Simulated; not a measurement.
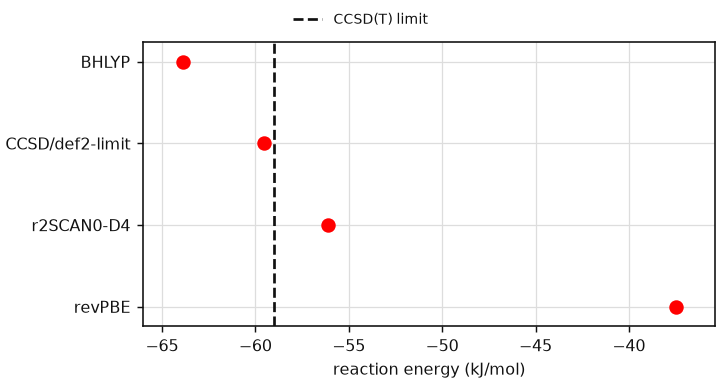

Electronic reaction energy of GaSiH₅S ([SiH3][GaH][SH]) + SiH₄O (O[SiH3]) → GaSiH₅SO ([SiH3][O][GaH][SH]) + SiH₄ ([SiH4]) (SMILES in brackets) at several levels (functionals in def2-TZVPP unless a basis is named), isolated molecules at PBE0-D4 triple-zeta geometries, minima by their frequencies, no zero-point or thermal terms. The line is frozen-core CCSD(T) at the basis limit (MP2 extrapolated from triple and quadruple zeta, plus CCSD(T) less MP2 in a smaller set). No dispersion term is added to BHLYP and revPBE. The limit lies 5.5 kJ/mol from CCSD(T)/def2-TZVPP, so the line itself is uncertain by a part of that.

Q: What do zero-point energy and temperature add?

A: Zero-point change −6.0 kJ/mol; at 298.15 K and 1 bar the CCSD(T) limit plus thermal terms gives an enthalpy of reaction of −64.9 and a free energy of −55.8 kJ/mol (harmonic PBE0-D4 modes, ideal gas).

Q: What range do the values span, the line included?

A: From −63.9 kJ/mol (BHLYP) to −37.5 kJ/mol (revPBE).

Note: no scalar relativity up to krypton; outer-core shells are correlated without core-valence functions, which makes the correlated values less sure; one conformer of each flexible molecule.
